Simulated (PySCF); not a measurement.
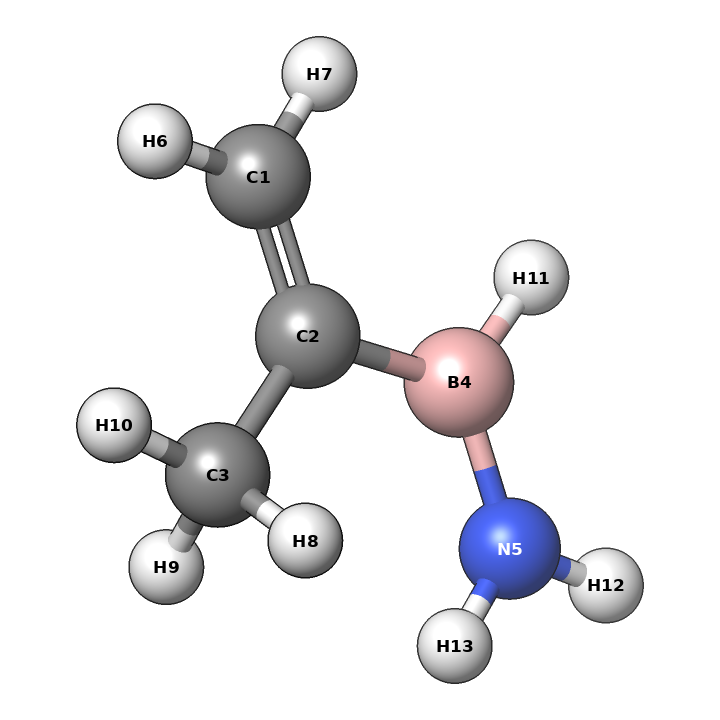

The computed structure is the end point of a GFN2-xTB optimisation. No frequency run is at hand to confirm it as a minimum. Level of theory: B3LYP/pcJ-1 indirect spin-spin coupling, non-relativistic, gas phase (PySCF 2.14.0). Isotopes: 11B, 13C, 1H, 15N.

Give the spin–spin coupling constants of these pairs, with the number of bonds between them: B4/N5, B4/H11, C1/B4, C3/B4, B4/H13, B4/H7, B4/H9.

```csv
pair,bonds apart,J (Hz)
"B4, N5",1,−29.7
"B4, H11",1,133.3
"C1, B4",2,5.7
"C3, B4",2,3.3
"B4, H13",2,−0.9
"B4, H7",3,7.2
"B4, H9",3,1.5
```

The geometry is semi-empirical. Around B such bond lengths and angles can be off by a tenth of an ångström or more and by several degrees, and values that hang on the shape move with them.

Run time: the B3LYP/pcJ-1 indirect spin-spin coupling run behind this (13 atoms in its input) took 21 s on one thread (processor not recorded).
